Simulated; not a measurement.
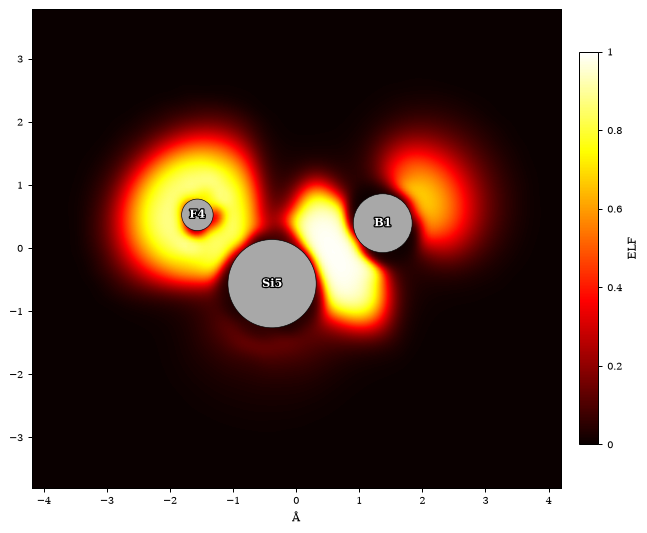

BF₃H₂Si. Electron localisation function on the plane of atoms B1, Si5 and F4. Grey discs cover the atomic cores.

Geometry: PBE0-D3(BJ)/def2-SVP.

The calculation used isolated molecule in a Gaussian basis; Kohn-Sham density functional theory, functional PBE0.

```xyz
7

B     0.3332   -1.7565    0.7783
F    -1.3935    0.6359    1.4494
F     0.9574    0.6617    2.4832
F    -0.8198   -0.9985    3.3742
Si   -0.2391   -0.3152    2.0380
H    -0.4455   -2.2188   -0.0159
H     1.4468   -2.2112    0.8395
```

**Read the bonding off the picture.**

Atoms in the plane: B, F and Si. Si–F (1.61 Å): the ELF peaks at about 0.85 in the valence shell of F, 0.5 Å from its nucleus, and is about 0.50 at the midpoint. Si–B (2.00 Å): the ELF peaks at about 1 between the atoms: localised, covalent bonding. The ELF also peaks beside F4, away from the bonds: lone-pair regions.

Time and hardware: the run behind this (7 atoms in its input) took 7.5 s on one thread of Intel Xeon 6975P-C (Granite Rapids). The host was shared with other jobs. The program was a development build.
